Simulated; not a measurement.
## Molecular dynamics, with input and output: BN2H7 (part 1 of 4)

BN2H7, computed with RKS B3LYP-D4/6-31G*.

It belongs to a series of runs on one base structure; here: dynamics from the highest image of the converged band. Figures and captions count atoms from 1; the log counts them from 0 in places.

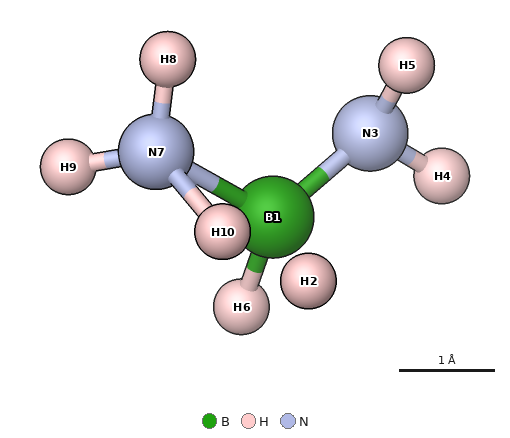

*The structure as given in the input (ball-and-stick view, seen at a tilt; atoms are numbered from 1 in the order of the input).*

Bond lengths as drawn: B–H 1.20 Å, B–N 1.45 to 1.59 Å and H–N 1.01 to 1.30 Å.

### The input
```yaml
crystal:
  periodic: [false, false, false]
  atoms:
    - { symbol: B, position_ang: [0.134696, 0.386099, -0.039145] }
    - { symbol: H, position_ang: [0.055197, -0.277991, 1.299298] }
    - { symbol: "N", position_ang: [1.380375, 0.152631, -0.740413] }
    - { symbol: H, position_ang: [1.455281, -0.732772, -1.227183] }
    - { symbol: H, position_ang: [2.253216, 0.347764, -0.262263] }
    - { symbol: H, position_ang: [-0.883619, 0.001925, -0.540447] }
    - { symbol: "N", position_ang: [-0.035151, 1.800157, 0.666607] }
    - { symbol: H, position_ang: [0.813567, 2.345918, 0.787181] }
    - { symbol: H, position_ang: [-0.806052, 2.385638, 0.359891] }
    - { symbol: H, position_ang: [-0.114412, 0.753331, 1.433775] }
basis:
  gaussian: { orbitals: "6-31G*" }
hamiltonian:
  xc: b3lyp
  dispersion: d4
md:
  timestep: 0.5
  n_steps: 200
  ensemble: nve
  temperature: 100.0
  initial_velocities: maxwell_boltzmann
  seed: 10771
```

Launch command:
```bash
dft run input.yaml --threads 1 --pin off --max-ram 2048MiB --backend cpu --events-out ev --progress --plain --runs-dir out
```

### What the program printed
```
Engine: dft, aarch64-unknown-linux-gnu
Functional definition: B3LYP
  parameter a0 = 0.2
  parameter ax = 0.72
  parameter ac = 0.81
  exchange = (1 - a0 - ax)*slater_x + ax*b88_x + a0*exact_x
  correlation = (1 - ac)*vwn_rpa_c + ac*lyp_c
724 factors; integrals over basis functions are off by at most 5.6e-4 eV
mean field evaluation 1: about -3760.8981 eV, gradient 6.6e1 eV
mean field evaluation 2: about -3750.4560 eV, gradient 9.3e1 eV
mean field evaluation 4: about -3769.5564 eV, gradient 2.5e0 eV
mean field evaluation 8: about -3769.5720 eV, gradient 2.7e-2 eV
mean field -3769.57201112 eV, -138.5292163009 hartree, gradient 1.9e-5 eV, S^2 0.000000; 0 other end points of the search recorded, 0 dependent functions left out
the calculation of the forces begins
reference -3769.57220585 eV, -138.5292234570 hartree; 13, 13 occupied and 46, 46 virtual orbitals, 724 factors
md step     0: t =     0.00 fs  T =   100.0 K  F+E_penalty+E_count = -3769.78123446 eV  E_kin = 0.103408 eV  conserved = -3769.67782646 eV  (23 SCF iters)
these checks for a lower state are left out or cut short: starts, cluster_reference, orbital_swaps, neighbouring_geometries, increment
724 factors; integrals over basis functions are off by at most 5.6e-4 eV
mean field evaluation 16: about -3769.5700 eV, gradient 1.3e-3 eV
mean field -3769.56948020 eV, -138.5291232915 hartree, gradient 1.8e-5 eV, S^2 0.000000; 0 other end points of the search recorded, 0 dependent functions left out
the calculation of the forces begins
reference -3769.56967508 eV, -138.5291304530 hartree; 13, 13 occupied and 46, 46 virtual orbitals, 724 factors
md step     1: t =     0.50 fs  T =    97.7 K  F+E_penalty+E_count = -3769.77884227 eV  E_kin = 0.101061 eV  conserved = -3769.67778174 eV  (25 SCF iters)
[... from here on the SCF iterations and repeated set-up lines of each step are left out, up to the last step ...]
md step     2: t =     1.00 fs  T =    91.6 K  F+E_penalty+E_count = -3769.77240423 eV  E_kin = 0.094749 eV  conserved = -3769.67765537 eV  (25 SCF iters)
md step     3: t =     1.50 fs  T =    83.6 K  F+E_penalty+E_count = -3769.76390489 eV  E_kin = 0.086405 eV  conserved = -3769.67749985 eV  (25 SCF iters)
md step     4: t =     2.00 fs  T =    75.8 K  F+E_penalty+E_count = -3769.75577989 eV  E_kin = 0.078402 eV  conserved = -3769.67737837 eV  (25 SCF iters)
md step     5: t =     2.50 fs  T =    70.2 K  F+E_penalty+E_count = -3769.74993715 eV  E_kin = 0.072602 eV  conserved = -3769.67733554 eV  (25 SCF iters)
md step     6: t =     3.00 fs  T =    67.4 K  F+E_penalty+E_count = -3769.74706561 eV  E_kin = 0.069689 eV  conserved = -3769.67737711 eV  (24 SCF iters)
md step     7: t =     3.50 fs  T =    66.8 K  F+E_penalty+E_count = -3769.74654185 eV  E_kin = 0.069072 eV  conserved = -3769.67746982 eV  (25 SCF iters)
md step     8: t =     4.00 fs  T =    67.1 K  F+E_penalty+E_count = -3769.74694045 eV  E_kin = 0.069381 eV  conserved = -3769.67755984 eV  (25 SCF iters)
md step     9: t =     4.50 fs  T =    67.0 K  F+E_penalty+E_count = -3769.74686987 eV  E_kin = 0.069272 eV  conserved = -3769.67759792 eV  (25 SCF iters)
md step    10: t =     5.00 fs  T =    65.9 K  F+E_penalty+E_count = -3769.74574441 eV  E_kin = 0.068185 eV  conserved = -3769.67755914 eV  (25 SCF iters)
md step    11: t =     5.50 fs  T =    64.5 K  F+E_penalty+E_count = -3769.74417895 eV  E_kin = 0.066728 eV  conserved = -3769.67745127 eV  (25 SCF iters)
md step    12: t =     6.00 fs  T =    64.4 K  F+E_penalty+E_count = -3769.74386929 eV  E_kin = 0.066558 eV  conserved = -3769.67731127 eV  (25 SCF iters)
md step    13: t =     6.50 fs  T =    67.5 K  F+E_penalty+E_count = -3769.74701373 eV  E_kin = 0.069823 eV  conserved = -3769.67719093 eV  (24 SCF iters)
md step    14: t =     7.00 fs  T =    75.8 K  F+E_penalty+E_count = -3769.75550550 eV  E_kin = 0.078370 eV  conserved = -3769.67713539 eV  (24 SCF iters)
md step    15: t =     7.50 fs  T =    90.0 K  F+E_penalty+E_count = -3769.77023772 eV  E_kin = 0.093076 eV  conserved = -3769.67716172 eV  (24 SCF iters)
md step    16: t =     8.00 fs  T =   109.9 K  F+E_penalty+E_count = -3769.79084743 eV  E_kin = 0.113598 eV  conserved = -3769.67724953 eV  (24 SCF iters)
md step    17: t =     8.50 fs  T =   134.1 K  F+E_penalty+E_count = -3769.81603874 eV  E_kin = 0.138698 eV  conserved = -3769.67734027 eV  (23 SCF iters, 3 dispersion substeps)
md step    18: t =     9.00 fs  T =   161.5 K  F+E_penalty+E_count = -3769.84438320 eV  E_kin = 0.166998 eV  conserved = -3769.67738478 eV  (24 SCF iters, 3 dispersion substeps)
md step    19: t =     9.50 fs  T =   191.4 K  F+E_penalty+E_count = -3769.87523290 eV  E_kin = 0.197886 eV  conserved = -3769.67734730 eV  (24 SCF iters, 3 dispersion substeps)
md step    20: t =    10.00 fs  T =   224.5 K  F+E_penalty+E_count = -3769.90940128 eV  E_kin = 0.232172 eV  conserved = -3769.67722933 eV  (24 SCF iters, 3 dispersion substeps)
md step    21: t =    10.50 fs  T =   263.2 K  F+E_penalty+E_count = -3769.94923378 eV  E_kin = 0.272155 eV  conserved = -3769.67707868 eV  (23 SCF iters, 3 dispersion substeps)
md step    22: t =    11.00 fs  T =   310.2 K  F+E_penalty+E_count = -3769.99776451 eV  E_kin = 0.320783 eV  conserved = -3769.67698168 eV  (24 SCF iters, 3 dispersion substeps)
md step    23: t =    11.50 fs  T =   367.6 K  F+E_penalty+E_count = -3770.05711144 eV  E_kin = 0.380088 eV  conserved = -3769.67702376 eV  (24 SCF iters, 3 dispersion substeps)
md step    24: t =    12.00 fs  T =   435.0 K  F+E_penalty+E_count = -3770.12707853 eV  E_kin = 0.449848 eV  conserved = -3769.67723060 eV  (24 SCF iters, 3 dispersion substeps)
md step    25: t =    12.50 fs  T =   510.1 K  F+E_penalty+E_count = -3770.20499872 eV  E_kin = 0.527464 eV  conserved = -3769.67753449 eV  (24 SCF iters, 3 dispersion substeps)
md step    26: t =    13.00 fs  T =   589.1 K  F+E_penalty+E_count = -3770.28700490 eV  E_kin = 0.609220 eV  conserved = -3769.67778530 eV  (24 SCF iters, 3 dispersion substeps)
md step    27: t =    13.50 fs  T =   669.7 K  F+E_penalty+E_count = -3770.37029914 eV  E_kin = 0.692476 eV  conserved = -3769.67782363 eV  (23 SCF iters, 3 dispersion substeps)
md step    28: t =    14.00 fs  T =   752.1 K  F+E_penalty+E_count = -3770.45530959 eV  E_kin = 0.777688 eV  conserved = -3769.67762120 eV  (24 SCF iters, 3 dispersion substeps)
md step    29: t =    14.50 fs  T =   839.8 K  F+E_penalty+E_count = -3770.54579419 eV  E_kin = 0.868419 eV  conserved = -3769.67737509 eV  (24 SCF iters, 3 dispersion substeps)
md step    30: t =    15.00 fs  T =   936.5 K  F+E_penalty+E_count = -3770.64576599 eV  E_kin = 0.968392 eV  conserved = -3769.67737361 eV  (24 SCF iters, 3 dispersion substeps)
md step    31: t =    15.50 fs  T =  1042.1 K  F+E_penalty+E_count = -3770.75532186 eV  E_kin = 1.077621 eV  conserved = -3769.67770085 eV  (24 SCF iters, 3 dispersion substeps)
md step    32: t =    16.00 fs  T =  1152.1 K  F+E_penalty+E_count = -3770.86948995 eV  E_kin = 1.191339 eV  conserved = -3769.67815056 eV  (24 SCF iters, 3 dispersion substeps)
md step    33: t =    16.50 fs  T =  1259.9 K  F+E_penalty+E_count = -3770.98126019 eV  E_kin = 1.302797 eV  conserved = -3769.67846325 eV  (24 SCF iters, 3 dispersion substeps)
md step    34: t =    17.00 fs  T =  1360.6 K  F+E_penalty+E_count = -3771.08551881 eV  E_kin = 1.406969 eV  conserved = -3769.67854966 eV  (23 SCF iters, 3 dispersion substeps)
md step    35: t =    17.50 fs  T =  1452.6 K  F+E_penalty+E_count = -3771.18059396 eV  E_kin = 1.502110 eV  conserved = -3769.67848346 eV  (24 SCF iters, 3 dispersion substeps)
md step    36: t =    18.00 fs  T =  1536.5 K  F+E_penalty+E_count = -3771.26729102 eV  E_kin = 1.588909 eV  conserved = -3769.67838183 eV  (24 SCF iters, 3 dispersion substeps)
md step    37: t =    18.50 fs  T =  1613.8 K  F+E_penalty+E_count = -3771.34710458 eV  E_kin = 1.668773 eV  conserved = -3769.67833117 eV  (23 SCF iters, 3 dispersion substeps)
md step    38: t =    19.00 fs  T =  1685.0 K  F+E_penalty+E_count = -3771.42082293 eV  E_kin = 1.742442 eV  conserved = -3769.67838091 eV  (24 SCF iters, 3 dispersion substeps)
md step    39: t =    19.50 fs  T =  1749.6 K  F+E_penalty+E_count = -3771.48772168 eV  E_kin = 1.809175 eV  conserved = -3769.67854630 eV  (24 SCF iters, 3 dispersion substeps)
md step    40: t =    20.00 fs  T =  1805.0 K  F+E_penalty+E_count = -3771.54533058 eV  E_kin = 1.866549 eV  conserved = -3769.67878124 eV  (24 SCF iters, 3 dispersion substeps)
md step    41: t =    20.50 fs  T =  1848.3 K  F+E_penalty+E_count = -3771.59021699 eV  E_kin = 1.911271 eV  conserved = -3769.67894642 eV  (24 SCF iters, 3 dispersion substeps)
md step    42: t =    21.00 fs  T =  1877.3 K  F+E_penalty+E_count = -3771.62015685 eV  E_kin = 1.941288 eV  conserved = -3769.67886921 eV  (24 SCF iters, 3 dispersion substeps)
md step    43: t =    21.50 fs  T =  1893.6 K  F+E_penalty+E_count = -3771.63668377 eV  E_kin = 1.958180 eV  conserved = -3769.67850418 eV  (24 SCF iters, 3 dispersion substeps)
md step    44: t =    22.00 fs  T =  1902.6 K  F+E_penalty+E_count = -3771.64551614 eV  E_kin = 1.967434 eV  conserved = -3769.67808185 eV  (24 SCF iters, 3 dispersion substeps)
md step    45: t =    22.50 fs  T =  1909.9 K  F+E_penalty+E_count = -3771.65294893 eV  E_kin = 1.974983 eV  conserved = -3769.67796610 eV  (24 SCF iters, 3 dispersion substeps)
md step    46: t =    23.00 fs  T =  1917.1 K  F+E_penalty+E_count = -3771.66065902 eV  E_kin = 1.982440 eV  conserved = -3769.67821914 eV  (24 SCF iters, 3 dispersion substeps)
md step    47: t =    23.50 fs  T =  1920.9 K  F+E_penalty+E_count = -3771.66485635 eV  E_kin = 1.986350 eV  conserved = -3769.67850602 eV  (24 SCF iters, 3 dispersion substeps)
md step    48: t =    24.00 fs  T =  1917.3 K  F+E_penalty+E_count = -3771.66109919 eV  E_kin = 1.982613 eV  conserved = -3769.67848593 eV  (24 SCF iters, 3 dispersion substeps)
md step    49: t =    24.50 fs  T =  1906.3 K  F+E_penalty+E_count = -3771.64942408 eV  E_kin = 1.971305 eV  conserved = -3769.67811908 eV  (24 SCF iters, 3 dispersion substeps)
md step    50: t =    25.00 fs  T =  1893.0 K  F+E_penalty+E_count = -3771.63515256 eV  E_kin = 1.957534 eV  conserved = -3769.67761854 eV  (24 SCF iters, 3 dispersion substeps)
md step    51: t =    25.50 fs  T =  1884.3 K  F+E_penalty+E_count = -3771.62578789 eV  E_kin = 1.948543 eV  conserved = -3769.67724473 eV  (24 SCF iters, 3 dispersion substeps)
md step    52: t =    26.00 fs  T =  1885.6 K  F+E_penalty+E_count = -3771.62703293 eV  E_kin = 1.949879 eV  conserved = -3769.67715421 eV  (24 SCF iters, 3 dispersion substeps)
md step    53: t =    26.50 fs  T =  1898.2 K  F+E_penalty+E_count = -3771.64027816 eV  E_kin = 1.962909 eV  conserved = -3769.67736915 eV  (24 SCF iters, 3 dispersion substeps)
md step    54: t =    27.00 fs  T =  1919.0 K  F+E_penalty+E_count = -3771.66219774 eV  E_kin = 1.984401 eV  conserved = -3769.67779640 eV  (24 SCF iters, 3 dispersion substeps)
md step    55: t =    27.50 fs  T =  1941.7 K  F+E_penalty+E_count = -3771.68617482 eV  E_kin = 2.007916 eV  conserved = -3769.67825862 eV  (24 SCF iters, 3 dispersion substeps)
md step    56: t =    28.00 fs  T =  1959.8 K  F+E_penalty+E_count = -3771.70514189 eV  E_kin = 2.026616 eV  conserved = -3769.67852574 eV  (23 SCF iters, 3 dispersion substeps)
md step    57: t =    28.50 fs  T =  1969.7 K  F+E_penalty+E_count = -3771.71519394 eV  E_kin = 2.036780 eV  conserved = -3769.67841431 eV  (24 SCF iters, 3 dispersion substeps)
md step    58: t =    29.00 fs  T =  1973.1 K  F+E_penalty+E_count = -3771.71830000 eV  E_kin = 2.040346 eV  conserved = -3769.67795431 eV  (24 SCF iters, 3 dispersion substeps)
md step    59: t =    29.50 fs  T =  1976.7 K  F+E_penalty+E_count = -3771.72154538 eV  E_kin = 2.044048 eV  conserved = -3769.67749741 eV  (24 SCF iters, 3 dispersion substeps)
md step    60: t =    30.00 fs  T =  1986.6 K  F+E_penalty+E_count = -3771.73174614 eV  E_kin = 2.054276 eV  conserved = -3769.67747031 eV  (24 SCF iters, 3 dispersion substeps)
md step    61: t =    30.50 fs  T =  2003.0 K  F+E_penalty+E_count = -3771.74922185 eV  E_kin = 2.071295 eV  conserved = -3769.67792686 eV  (24 SCF iters, 3 dispersion substeps)
md step    62: t =    31.00 fs  T =  2019.7 K  F+E_penalty+E_count = -3771.76703477 eV  E_kin = 2.088555 eV  conserved = -3769.67848011 eV  (24 SCF iters, 3 dispersion substeps)
md step    63: t =    31.50 fs  T =  2028.7 K  F+E_penalty+E_count = -3771.77660695 eV  E_kin = 2.097886 eV  conserved = -3769.67872132 eV  (24 SCF iters, 3 dispersion substeps)
md step    64: t =    32.00 fs  T =  2026.3 K  F+E_penalty+E_count = -3771.77389118 eV  E_kin = 2.095341 eV  conserved = -3769.67854983 eV  (24 SCF iters, 3 dispersion substeps)
md step    65: t =    32.50 fs  T =  2014.4 K  F+E_penalty+E_count = -3771.76115285 eV  E_kin = 2.083022 eV  conserved = -3769.67813044 eV  (24 SCF iters, 3 dispersion substeps)
md step    66: t =    33.00 fs  T =  1998.8 K  F+E_penalty+E_count = -3771.74464404 eV  E_kin = 2.066946 eV  conserved = -3769.67769804 eV  (24 SCF iters, 3 dispersion substeps)
md step    67: t =    33.50 fs  T =  1985.8 K  F+E_penalty+E_count = -3771.73095554 eV  E_kin = 2.053518 eV  conserved = -3769.67743706 eV  (24 SCF iters, 3 dispersion substeps)
md step    68: t =    34.00 fs  T =  1979.1 K  F+E_penalty+E_count = -3771.72404508 eV  E_kin = 2.046598 eV  conserved = -3769.67744700 eV  (24 SCF iters, 3 dispersion substeps)
md step    69: t =    34.50 fs  T =  1978.5 K  F+E_penalty+E_count = -3771.72364052 eV  E_kin = 2.045912 eV  conserved = -3769.67772854 eV  (24 SCF iters, 3 dispersion substeps)
md step    70: t =    35.00 fs  T =  1979.7 K  F+E_penalty+E_count = -3771.72529814 eV  E_kin = 2.047141 eV  conserved = -3769.67815693 eV  (24 SCF iters, 3 dispersion substeps)
md step    71: t =    35.50 fs  T =  1976.6 K  F+E_penalty+E_count = -3771.72243727 eV  E_kin = 2.043942 eV  conserved = -3769.67849575 eV  (24 SCF iters, 3 dispersion substeps)
md step    72: t =    36.00 fs  T =  1964.6 K  F+E_penalty+E_count = -3771.71005299 eV  E_kin = 2.031554 eV  conserved = -3769.67849883 eV  (24 SCF iters, 3 dispersion substeps)
md step    73: t =    36.50 fs  T =  1944.0 K  F+E_penalty+E_count = -3771.68834322 eV  E_kin = 2.010219 eV  conserved = -3769.67812389 eV  (23 SCF iters, 3 dispersion substeps)
md step    74: t =    37.00 fs  T =  1920.0 K  F+E_penalty+E_count = -3771.66309548 eV  E_kin = 1.985430 eV  conserved = -3769.67766573 eV  (24 SCF iters, 3 dispersion substeps)
md step    75: t =    37.50 fs  T =  1898.9 K  F+E_penalty+E_count = -3771.64118893 eV  E_kin = 1.963659 eV  conserved = -3769.67753019 eV  (24 SCF iters, 3 dispersion substeps)
md step    76: t =    38.00 fs  T =  1882.7 K  F+E_penalty+E_count = -3771.62469637 eV  E_kin = 1.946900 eV  conserved = -3769.67779597 eV  (23 SCF iters, 3 dispersion substeps)
md step    77: t =    38.50 fs  T =  1867.9 K  F+E_penalty+E_count = -3771.60970496 eV  E_kin = 1.931552 eV  conserved = -3769.67815320 eV  (24 SCF iters, 3 dispersion substeps)
md step    78: t =    39.00 fs  T =  1849.4 K  F+E_penalty+E_count = -3771.59073758 eV  E_kin = 1.912451 eV  conserved = -3769.67828617 eV  (24 SCF iters, 3 dispersion substeps)
md step    79: t =    39.50 fs  T =  1825.2 K  F+E_penalty+E_count = -3771.56552666 eV  E_kin = 1.887390 eV  conserved = -3769.67813705 eV  (24 SCF iters, 3 dispersion substeps)
md step    80: t =    40.00 fs  T =  1797.0 K  F+E_penalty+E_count = -3771.53612358 eV  E_kin = 1.858279 eV  conserved = -3769.67784432 eV  (24 SCF iters, 3 dispersion substeps)
md step    81: t =    40.50 fs  T =  1769.1 K  F+E_penalty+E_count = -3771.50694898 eV  E_kin = 1.829375 eV  conserved = -3769.67757355 eV  (24 SCF iters, 3 dispersion substeps)
md step    82: t =    41.00 fs  T =  1745.3 K  F+E_penalty+E_count = -3771.48220926 eV  E_kin = 1.804777 eV  conserved = -3769.67743200 eV  (25 SCF iters, 3 dispersion substeps)
md step    83: t =    41.50 fs  T =  1727.8 K  F+E_penalty+E_count = -3771.46412368 eV  E_kin = 1.786662 eV  conserved = -3769.67746122 eV  (24 SCF iters, 3 dispersion substeps)
md step    84: t =    42.00 fs  T =  1716.1 K  F+E_penalty+E_count = -3771.45223537 eV  E_kin = 1.774598 eV  conserved = -3769.67763730 eV  (24 SCF iters, 3 dispersion substeps)
md step    85: t =    42.50 fs  T =  1707.8 K  F+E_penalty+E_count = -3771.44383930 eV  E_kin = 1.765981 eV  conserved = -3769.67785854 eV  (24 SCF iters, 3 dispersion substeps)
md step    86: t =    43.00 fs  T =  1699.8 K  F+E_penalty+E_count = -3771.43565089 eV  E_kin = 1.757693 eV  conserved = -3769.67795796 eV  (24 SCF iters, 3 dispersion substeps)
md step    87: t =    43.50 fs  T =  1691.0 K  F+E_penalty+E_count = -3771.42640955 eV  E_kin = 1.748619 eV  conserved = -3769.67779104 eV  (23 SCF iters, 3 dispersion substeps)
md step    88: t =    44.00 fs  T =  1684.1 K  F+E_penalty+E_count = -3771.41893284 eV  E_kin = 1.741524 eV  conserved = -3769.67740932 eV  (24 SCF iters, 3 dispersion substeps)
md step    89: t =    44.50 fs  T =  1684.5 K  F+E_penalty+E_count = -3771.41908231 eV  E_kin = 1.741944 eV  conserved = -3769.67713831 eV  (24 SCF iters, 3 dispersion substeps)
md step    90: t =    45.00 fs  T =  1695.8 K  F+E_penalty+E_count = -3771.43086808 eV  E_kin = 1.753564 eV  conserved = -3769.67730367 eV  (24 SCF iters, 3 dispersion substeps)
md step    91: t =    45.50 fs  T =  1715.5 K  F+E_penalty+E_count = -3771.45179225 eV  E_kin = 1.773957 eV  conserved = -3769.67783557 eV  (24 SCF iters, 3 dispersion substeps)
md step    92: t =    46.00 fs  T =  1736.4 K  F+E_penalty+E_count = -3771.47391369 eV  E_kin = 1.795602 eV  conserved = -3769.67831182 eV  (24 SCF iters, 3 dispersion substeps)
md step    93: t =    46.50 fs  T =  1751.9 K  F+E_penalty+E_count = -3771.48999158 eV  E_kin = 1.811588 eV  conserved = -3769.67840378 eV  (24 SCF iters, 3 dispersion substeps)
md step    94: t =    47.00 fs  T =  1760.3 K  F+E_penalty+E_count = -3771.49846756 eV  E_kin = 1.820337 eV  conserved = -3769.67813032 eV  (25 SCF iters, 3 dispersion substeps)
md step    95: t =    47.50 fs  T =  1765.5 K  F+E_penalty+E_count = -3771.50342811 eV  E_kin = 1.825694 eV  conserved = -3769.67773440 eV  (25 SCF iters, 3 dispersion substeps)
md step    96: t =    48.00 fs  T =  1773.1 K  F+E_penalty+E_count = -3771.51103000 eV  E_kin = 1.833567 eV  conserved = -3769.67746258 eV  (25 SCF iters, 3 dispersion substeps)
md step    97: t =    48.50 fs  T =  1787.3 K  F+E_penalty+E_count = -3771.52564060 eV  E_kin = 1.848193 eV  conserved = -3769.67744803 eV  (25 SCF iters, 3 dispersion substeps)
md step    98: t =    49.00 fs  T =  1808.3 K  F+E_penalty+E_count = -3771.54763985 eV  E_kin = 1.869942 eV  conserved = -3769.67769793 eV  (25 SCF iters, 3 dispersion substeps)
md step    99: t =    49.50 fs  T =  1832.7 K  F+E_penalty+E_count = -3771.57323761 eV  E_kin = 1.895120 eV  conserved = -3769.67811738 eV  (25 SCF iters, 3 dispersion substeps)
md step   100: t =    50.00 fs  T =  1854.3 K  F+E_penalty+E_count = -3771.59600442 eV  E_kin = 1.917477 eV  conserved = -3769.67852742 eV  (24 SCF iters, 3 dispersion substeps)
md step   101: t =    50.50 fs  T =  1867.4 K  F+E_penalty+E_count = -3771.60976893 eV  E_kin = 1.931069 eV  conserved = -3769.67869999 eV  (23 SCF iters, 3 dispersion substeps)
```

Timing: a run of the B3LYP-D4/6-31G* dynamics calculation behind this (10 atoms in its input) took 5.5 min of wall time on one thread of Arm Neoverse V1, with a peak memory of 0.11 GiB. The host was shared, so the time is rough. The program was a development build.
